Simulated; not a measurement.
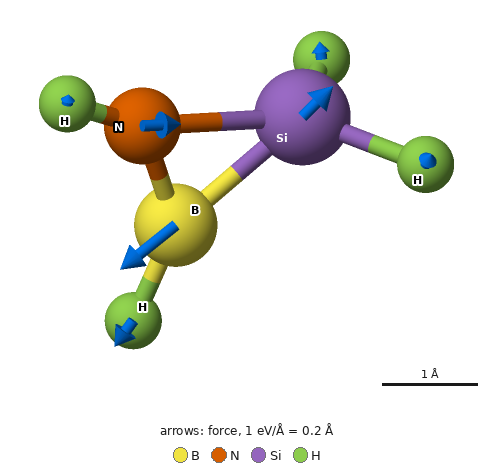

Starting geometry of BSiNH₄ with the computed forces as blue arrows. Style: ball-and-stick. Shown at a tilt.

Level of theory: RKS PBE-D4/def2-SVP. Set-up: force threshold 0.03 eV/Å; at most 250 steps.

Is this structure relaxed? If not, where do the atoms go?

Answer. It isn't relaxed: the largest force vector, on the B atom, is 3.78 eV/Å. The final displacements follow the starting forces only in part (cosine between the two patterns 0.52). An H atom moves most after the best rigid fit: 0.46 Å. Largest moves by element: H 0.46 Å, B 0.30 Å, N 0.28 Å, Si 0.24 Å. Some distances before and after: B–Si 1.756 → 1.955 Å, N–Si 1.929 → 1.800 Å, B–H 1.150 → 1.208 Å, H–Si 1.485 → 1.505 Å. Among the angles between lasting bonds that change: Si–N–H 162.0° → 147.1°, B–N–Si 61.5° → 74.5°, N–B–Si 74.9° → 62.5°. Over 5 accepted moves (6 points after the start) the energy falls by 136.3 kJ/mol. Largest force component: 3.6 eV/Å at the start, 0.01 eV/Å at the end. The line search rejected the trial step at point 5 of the run, counted from 0.

The run behind this (7 atoms in its input) took 7 s (wall time) on 2 threads of Arm Neoverse V1. Command: `dft run in.yaml --threads 2 --pin off --events-out ev --progress --plain --max-ram 4352MiB`. The host was shared, and the program was a development build.
